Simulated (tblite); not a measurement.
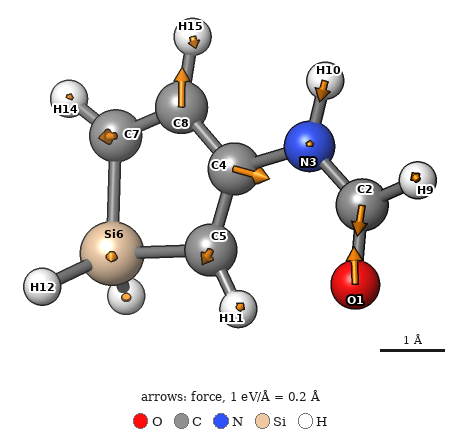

Starting geometry of C₅H₇NOSi with the computed forces as orange arrows. A ball-and-stick model, seen at a tilt.

Theory: tblite, GFN2-xTB geometry optimisation, gas phase. 

Question: What follows when this structure is relaxed?

Answer: It isn't relaxed: the largest force vector, on a C atom, is 3.65 eV/Å. The final displacements have little in common with the starting forces (cosine between the two patterns 0.29). Over 33 geometry steps the energy falls by 14.1 kcal/mol. An H atom moves most after the best rigid fit: 0.29 Å. By element the largest moves are H 0.29 Å, O 0.16 Å, C 0.13 Å, N 0.08 Å, Si 0.05 Å. Some distances before and after: C–N 1.463 → 1.398 Å, C–C 1.406 → 1.465 Å, H–N 1.062 → 1.011 Å, C–O 1.253 → 1.203 Å. Bond angles that change, for instance: C–C–H 132.3° → 121.9°, Si–C–H 119.1° → 128.9°, O–C–H 113.8° → 122.3°.

Timing: the GFN2-xTB geometry optimisation behind this (15 atoms in its input) took 1.2 s on one thread of AMD EPYC, with a peak memory of 0.18 GiB. The host was shared, so the time is rough.
